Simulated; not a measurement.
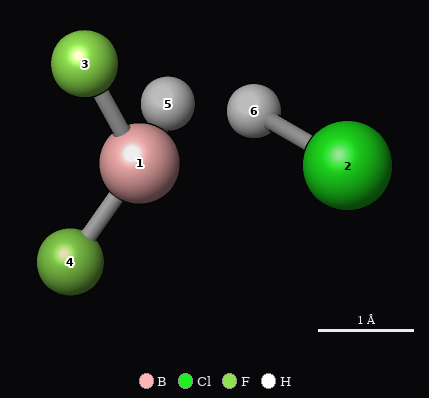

Figure 1. The input geometry (ball-and-stick view, seen at a tilt; atoms are numbered from 1 in the order of the input). Bond lengths as drawn: B–F 1.32 Å and Cl–H 1.52 Å.

Geometry relaxation of BH2ClF2

The run: geometry relaxation of BH2ClF2. Method and program: RKS PBE-D4/def2-SVP.

The input holds or restrains some coordinates. It belongs to a series of runs on one base structure; here: pulled along the bonds that form and break, towards end B. Figures and captions count atoms from 1; the log counts them from 0 in places.

**The program's output**
```
The last accepted step is kept in [file] (removed where the run ends without a failure and the disk answers)
Engine: dft, aarch64-unknown-linux-gnu
Functional definition: PBE
  parameter kappa = 0.804
  parameter beta = 0.06672455060314922
  exchange = pbe_x(kappa = kappa, mu = beta*pi^2/3)
  correlation = pbe_c(beta = beta)
761 factors; their error is unknown
mean field evaluation 1: about -18644.1617 eV, gradient 3.4e1 eV
mean field evaluation 2: about -18639.0707 eV, gradient 6.7e1 eV
mean field evaluation 4: about -18646.0755 eV, gradient 1.6e0 eV
mean field evaluation 8: about -18646.0828 eV, gradient 3.5e-2 eV
mean field evaluation 16: about -18646.0443 eV, gradient 5.4e-5 eV
mean field -18646.04430042 eV, -685.2294892976 hartree, gradient 5.4e-5 eV, S^2 0.000000; 0 other end points of the search recorded, 0 dependent functions left out
the calculation of the forces begins
reference -18646.04432657 eV, -685.2294902586 hartree; 21, 21 occupied and 49, 49 virtual orbitals, 761 factors
relax step   1: F+E_penalty+E_count = -18646.13503082 eV  Δ(F+E_penalty+E_count) = +0.000e0 eV  max|allowed force component| = 3.792e0 eV/Å  E_restraint = 26.04419912 eV  max|allowed force component, restraints' pulls added| = 3.210e1 eV/Å  Δτ_max = 0.0000 Å  (24 SCF iters, accepted)
  distance B 0 - H 4 = 1.4900 Å
  distance H 5 - Cl 1 = 1.5156 Å
  distance B 0 - Cl 1 = 2.2100 Å
  distance H 5 - H 4 = 0.9100 Å
these checks for a lower state are left out or cut short: starts, cluster_reference, orbital_swaps, neighbouring_geometries, increment
761 factors; their error is unknown
mean field -18646.44768580 eV, -685.2443134371 hartree, gradient 1.4e-5 eV, S^2 0.000000; 0 other end points of the search recorded, 0 dependent functions left out
the calculation of the forces begins
reference -18646.44771252 eV, -685.2443144190 hartree; 21, 21 occupied and 49, 49 virtual orbitals, 761 factors
relax step   2: F+E_penalty+E_count = -18646.53444245 eV  Δ(F+E_penalty+E_count) = -3.994e-1 eV  max|allowed force component| = 5.220e0 eV/Å  E_restraint = 10.49421086 eV  max|allowed force component, restraints' pulls added| = 1.939e1 eV/Å  Δτ_max = 0.1950 Å  (33 SCF iters, accepted)
  distance B 0 - H 4 = 1.3651 Å
  distance H 5 - Cl 1 = 1.4852 Å
  distance B 0 - Cl 1 = 2.5002 Å
  distance H 5 - H 4 = 1.2749 Å
these checks for a lower state are left out or cut short: starts, cluster_reference, orbital_swaps, neighbouring_geometries, increment
761 factors; their error is unknown
mean field evaluation 32: about -18647.3236 eV, gradient 2.5e-5 eV
mean field -18647.32363711 eV, -685.2765040539 hartree, gradient 2.5e-5 eV, S^2 0.000000; 0 other end points of the search recorded, 0 dependent functions left out
the calculation of the forces begins
reference -18647.32366407 eV, -685.2765050445 hartree; 21, 21 occupied and 49, 49 virtual orbitals, 761 factors
relax step   3: F+E_penalty+E_count = -18647.40480165 eV  Δ(F+E_penalty+E_count) = -8.704e-1 eV  max|allowed force component| = 3.515e0 eV/Å  E_restraint = 2.21752407 eV  max|allowed force component, restraints' pulls added| = 9.127e0 eV/Å  Δτ_max = 0.1949 Å  (32 SCF iters, accepted)
  distance B 0 - H 4 = 1.2200 Å
  distance H 5 - Cl 1 = 1.3927 Å
  distance B 0 - Cl 1 = 2.7834 Å
  distance H 5 - H 4 = 1.5956 Å
these checks for a lower state are left out or cut short: starts, cluster_reference, orbital_swaps, neighbouring_geometries, increment
761 factors; their error is unknown
mean field -18647.90642549 eV, -685.2979211318 hartree, gradient 7.4e-5 eV, S^2 0.000000; 0 other end points of the search recorded, 0 dependent functions left out
the calculation of the forces begins
reference -18647.90645295 eV, -685.2979221411 hartree; 21, 21 occupied and 49, 49 virtual orbitals, 761 factors
relax step   4: F+E_penalty+E_count = -18647.98437035 eV  Δ(F+E_penalty+E_count) = -5.796e-1 eV  max|allowed force component| = 9.025e-1 eV/Å  E_restraint = 0.08506307 eV  max|allowed force component, restraints' pulls added| = 1.471e0 eV/Å  Δτ_max = 0.1905 Å  (28 SCF iters, accepted)
  distance B 0 - H 4 = 1.1895 Å
  distance H 5 - Cl 1 = 1.3331 Å
  distance B 0 - Cl 1 = 3.0183 Å
  distance H 5 - H 4 = 1.8093 Å
these checks for a lower state are left out or cut short: starts, cluster_reference, orbital_swaps, neighbouring_geometries, increment
761 factors; their error is unknown
mean field -18648.00859165 eV, -685.3016756689 hartree, gradient 8.6e-5 eV, S^2 0.000000; 0 other end points of the search recorded, 0 dependent functions left out
the calculation of the forces begins
reference -18648.00861856 eV, -685.3016766580 hartree; 21, 21 occupied and 49, 49 virtual orbitals, 761 factors
relax step   5: F+E_penalty+E_count = -18648.08706249 eV  Δ(F+E_penalty+E_count) = -1.027e-1 eV  max|allowed force component| = 7.373e-1 eV/Å  E_restraint = 0.03158584 eV  max|allowed force component, restraints' pulls added| = 1.123e0 eV/Å  Δτ_max = 0.1802 Å  (29 SCF iters, accepted)
  distance B 0 - H 4 = 1.1947 Å
  distance H 5 - Cl 1 = 1.3384 Å
  distance B 0 - Cl 1 = 3.0384 Å
  distance H 5 - H 4 = 1.8351 Å
these checks for a lower state are left out or cut short: starts, cluster_reference, orbital_swaps, neighbouring_geometries, increment
761 factors; their error is unknown
mean field -18647.84094927 eV, -685.2955149250 hartree, gradient 7.6e-5 eV, S^2 0.000000; 0 other end points of the search recorded, 0 dependent functions left out
the calculation of the forces begins
reference -18647.84097641 eV, -685.2955159226 hartree; 21, 21 occupied and 49, 49 virtual orbitals, 761 factors
relax step   6: F+E_penalty+E_count = -18647.92204543 eV  Δ(F+E_penalty+E_count) = +1.650e-1 eV  max|allowed force component| = 1.801e0 eV/Å  E_restraint = 0.00712334 eV  max|allowed force component, restraints' pulls added| = 1.521e0 eV/Å  Δτ_max = 0.1235 Å  (29 SCF iters, rejected (line search))
  distance B 0 - H 4 = 1.1996 Å
  distance H 5 - Cl 1 = 1.3506 Å
  distance B 0 - Cl 1 = 3.0574 Å
  distance H 5 - H 4 = 1.8604 Å
these checks for a lower state are left out or cut short: starts, cluster_reference, orbital_swaps, neighbouring_geometries, increment
761 factors; their error is unknown
mean field -18648.02332141 eV, -685.3022169778 hartree, gradient 8.6e-5 eV, S^2 0.000000; 0 other end points of the search recorded, 0 dependent functions left out
the calculation of the forces begins
reference -18648.02334848 eV, -685.3022179725 hartree; 21, 21 occupied and 49, 49 virtual orbitals, 761 factors
relax step   7: F+E_penalty+E_count = -18648.10167542 eV  Δ(F+E_penalty+E_count) = -1.461e-2 eV  max|allowed force component| = 7.171e-1 eV/Å  E_restraint = 0.02020801 eV  max|allowed force component, restraints' pulls added| = 6.395e-1 eV/Å  Δτ_max = 0.0617 Å  (24 SCF iters, accepted)
  distance B 0 - H 4 = 1.1966 Å
  distance H 5 - Cl 1 = 1.3386 Å
  distance B 0 - Cl 1 = 3.0475 Å
  distance H 5 - H 4 = 1.8473 Å
these checks for a lower state are left out or cut short: starts, cluster_reference, orbital_swaps, neighbouring_geometries, increment
761 factors; their error is unknown
mean field -18648.03531894 eV, -685.3026578788 hartree, gradient 8.3e-5 eV, S^2 0.000000; 0 other end points of the search recorded, 0 dependent functions left out
the calculation of the forces begins
reference -18648.03534619 eV, -685.3026588803 hartree; 21, 21 occupied and 49, 49 virtual orbitals, 761 factors
relax step   8: F+E_penalty+E_count = -18648.11326632 eV  Δ(F+E_penalty+E_count) = -1.159e-2 eV  max|allowed force component| = 7.874e-1 eV/Å  E_restraint = 0.01684358 eV  max|allowed force component, restraints' pulls added| = 3.593e-2 eV/Å  Δτ_max = 0.0870 Å  (24 SCF iters, accepted)
  distance B 0 - H 4 = 1.2017 Å
  distance H 5 - Cl 1 = 1.3387 Å
  distance B 0 - Cl 1 = 3.0611 Å
  distance H 5 - H 4 = 1.8628 Å
761 factors; their error is unknown
mean field evaluation 64: about -18643.6801 eV, gradient 5.5e1 eV
```

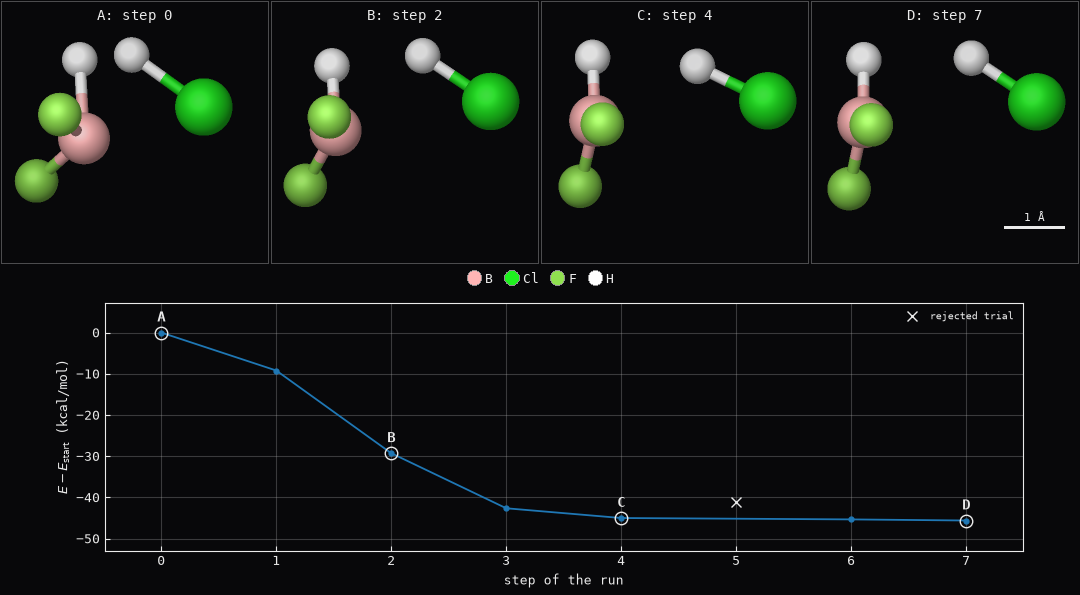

Figure 2. Frames of the restrained relaxation (ball-and-stick view, seen at a tilt) above the curves, on which the letters mark them (the first geometry is step 0 here and step 1 in the log).

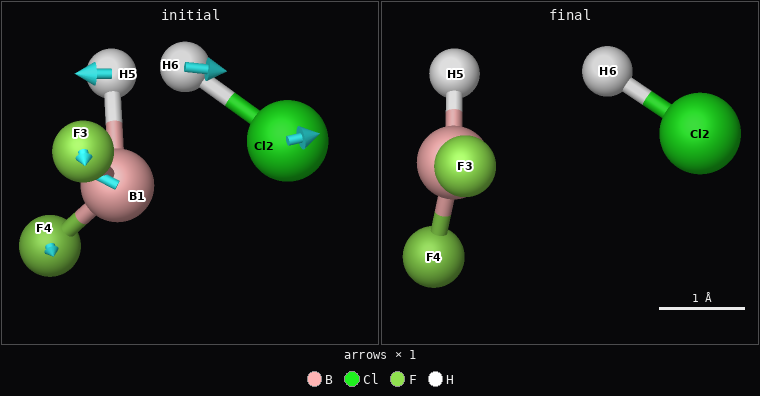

Figure 3. Before (left) and after (right) the restrained relaxation, at one scale (ball-and-stick view, seen at a tilt). The teal arrows give the displacements, at true length. The atom that moves furthest after the best rigid fit is B1 (0.59 Å). By element the largest moves are B 0.59 Å, H 0.52 Å, Cl 0.42 Å, F 0.20 Å. Among the contacts that change: B1–H5 1.490 → 1.202 Å, Cl2–H6 1.516 → 1.339 Å. Among the angles that change: F3–B1–H5 97.0° → 120.1°, F4–B1–H5 101.2° → 120.6°. Over 7 geometry steps the energy falls by 45.6 kcal/mol. The largest force component goes from 3.8 to 0.79 eV/Å. The line search rejected the trial step at point 5 (counted from 0) and went back. (Atoms are counted from 1 in the order of the input.)

```
mean field -18648.03531894 eV, -685.3026578788 hartree, gradient 8.3e-5 eV, S^2 0.000000; 1 other end points of the search recorded, 0 dependent functions left out
the calculation of the forces begins
reference -18648.03534619 eV, -685.3026588803 hartree; 21, 21 occupied and 49, 49 virtual orbitals, 761 factors
Total energy: -18648.11329357 eV, -685.3055233934 hartree
Atom 0 at     0.020615    -0.421749    -0.403055 Å, force    -0.012449     0.337046    -0.157272 eV/Å
Atom 1 at     0.004809     0.004143     2.628225 Å, force     0.021963    -0.779523    -0.543598 eV/Å
Atom 2 at     1.146380     0.201245    -0.708792 Å, force     0.001079     0.021178    -0.014901 eV/Å
Atom 3 at    -1.134139     0.165031    -0.671716 Å, force     0.016842    -0.007537    -0.012796 eV/Å
Atom 4 at     0.050124    -1.539119     0.038208 Å, force    -0.008095    -0.358559     0.062643 eV/Å
Atom 5 at     0.030011    -1.080151     1.843430 Å, force    -0.019340     0.787395     0.665924 eV/Å
Dipole moment:     0.007051    -0.320980    -0.041485 e Å
```

**Trajectory as extended XYZ (Å, eV, eV/Å), 8 frames, from step=1 to step=8**
```
6
Properties=species:S:1:pos:R:3:forces:R:3 step=1 energy=-18646.13503
B     0.0000    0.0000    0.0000    0.1083  -3.7919   0.9339
Cl    0.0000    0.0000    2.2100   -0.0955   2.8627   0.7336
F     1.1431    0.0000   -0.6600    0.5740   1.4384   0.2908
F    -1.1431    0.0000   -0.6600   -0.4976   1.2380   0.4401
H     0.0623   -1.4126    0.4698   -0.0798  -1.1446  -1.1766
H     0.0555   -1.2580    1.3665   -0.0093  -0.6026  -1.2218
6
Properties=species:S:1:pos:R:3:forces:R:3 step=2 energy=-18646.53444
B     0.0025   -0.0976   -0.1074    0.1196  -5.2201   0.5143
Cl    0.0002    0.0059    2.3907    0.0398  -0.4576  -0.5291
F     1.1642    0.0184   -0.6841    1.0901   2.0512  -0.3861
F    -1.1620    0.0156   -0.6815   -0.9515   1.7894  -0.1798
H     0.0602   -1.4069    0.2749   -0.2121   0.4211   0.5204
H     0.0527   -1.2060    1.5338   -0.0858   1.4160   0.0603
6
Properties=species:S:1:pos:R:3:forces:R:3 step=3 energy=-18647.40480
B     0.0056   -0.2335   -0.2471    0.0743  -3.5154  -0.1708
Cl    0.0016   -0.0170    2.5279    0.0589  -1.1542  -0.7909
F     1.1894    0.0616   -0.7043    0.6255   1.9639  -0.4847
F    -1.1843    0.0539   -0.6979   -0.4921   1.7022  -0.3119
H     0.0552   -1.3908    0.1357   -0.1944  -0.4326   0.8683
H     0.0504   -1.1448    1.7121   -0.0723   1.4362   0.8900
6
Properties=species:S:1:pos:R:3:forces:R:3 step=4 energy=-18647.98437
B     0.0084   -0.3574   -0.3918    0.1186  -0.4727  -0.2215
Cl    0.0022   -0.0168    2.6072    0.0314  -0.6189  -0.4029
F     1.2035    0.1420   -0.7084   -0.9025   0.6359  -0.1456
F    -1.1954    0.1253   -0.6978    0.9012   0.5121  -0.0933
H     0.0484   -1.4528    0.0702   -0.1155  -0.7428   0.3369
H     0.0506   -1.1108    1.8469   -0.0332   0.6865   0.5264
6
Properties=species:S:1:pos:R:3:forces:R:3 step=5 energy=-18648.08706
B     0.0300   -0.4300   -0.3649   -0.2971   0.3321  -0.5262
Cl    0.0496   -0.0091    2.6442   -0.0785  -0.6555  -0.6035
F     1.1439    0.1933   -0.6871    0.1645   0.2538  -0.0117
F    -1.1416    0.1379   -0.6251    0.2008  -0.0245   0.1083
H     0.0889   -1.5631    0.0093   -0.0713  -0.5135   0.2959
H    -0.0529   -0.9996    1.7500    0.0816   0.6076   0.7373
6
Properties=species:S:1:pos:R:3:forces:R:3 step=6 energy=-18647.92204 accepted=F
B     0.0299   -0.4923   -0.4665    0.4121   1.8009   1.3047
Cl    0.0607    0.0577    2.5409   -0.1411  -1.0485  -0.5895
F     1.1540    0.2373   -0.5902   -0.7311  -0.6958  -0.5310
F    -1.1345    0.1566   -0.5046    0.3390  -0.4510  -0.6014
H     0.0920   -1.5991   -0.0080   -0.0191  -0.6299  -0.4627
H    -0.0844   -1.0308    1.7546    0.1403   1.0243   0.8800
6
Properties=species:S:1:pos:R:3:forces:R:3 step=7 energy=-18648.10168
B     0.0244   -0.4280   -0.3836   -0.1114   0.4081  -0.3351
Cl    0.0341    0.0013    2.6335   -0.0422  -0.7171  -0.5786
F     1.1485    0.1973   -0.6866   -0.0341   0.1197  -0.0190
F    -1.1422    0.1480   -0.6421    0.1945  -0.0245   0.0371
H     0.0722   -1.5544    0.0173   -0.0510  -0.4792   0.1896
H    -0.0191   -1.0348    1.7877    0.0441   0.6930   0.7060
6
Properties=species:S:1:pos:R:3:forces:R:3 step=8 energy=-18648.11327
B     0.0206   -0.4217   -0.4031   -0.0124   0.3370  -0.1573
Cl    0.0048    0.0041    2.6282    0.0220  -0.7795  -0.5436
F     1.1464    0.2012   -0.7088    0.0011   0.0212  -0.0149
F    -1.1341    0.1650   -0.6717    0.0168  -0.0075  -0.0128
H     0.0501   -1.5391    0.0382   -0.0081  -0.3586   0.0626
H     0.0300   -1.0802    1.8434   -0.0193   0.7874   0.6659
```

This output came from the following input.

**Input file**
```yaml
crystal:
  periodic: [false, false, false]
  atoms:
    - { symbol: B, position_ang: [0.0, 0.0, 0.0] }
    - { symbol: Cl, position_ang: [0.0, 0.0, 2.21] }
    - { symbol: F, position_ang: [1.1431, 0.0, -0.66] }
    - { symbol: F, position_ang: [-1.1431, 0.0, -0.66] }
    - { symbol: H, position_ang: [0.0623, -1.4126, 0.4698] }
    - { symbol: H, position_ang: [0.0555, -1.258, 1.3665] }
basis:
  gaussian: { orbitals: def2-SVP }
hamiltonian:
  xc: pbe
  dispersion: d4
relax:
  f_tol: 0.15
  max_steps: 25
  restrain:
    - { distance: [0, 4], at: 1.19, k: 30.0 }
    - { distance: [5, 1], at: 1.37, k: 30.0 }
    - { distance: [0, 1], at: 3.06, k: 30.0 }
    - { distance: [5, 4], at: 1.86, k: 30.0 }
```

Launched with:
```bash
dft run input.yaml --threads 1 --pin off --max-ram 2048MiB --backend cpu --events-out ev --progress --plain --runs-dir out
```

**Results in brief**

```json
{"quantity": "outcome", "value": "converged under the restraints of the input"}
{"quantity": "total energy", "value": "−18648.1133 eV"}
{"quantity": "mean-field energy", "value": "−18648.0353 eV"}
{"quantity": "largest force (length of the vector) at the end, held atoms and coordinates included", "value": "1.031 eV/Å"}
{"quantity": "hardware", "value": "1 thread of Arm Neoverse V1, 24 GiB of memory available, shared host"}
{"quantity": "wall time", "value": "16 s"}
{"quantity": "peak memory", "value": "0.13 GiB"}
```
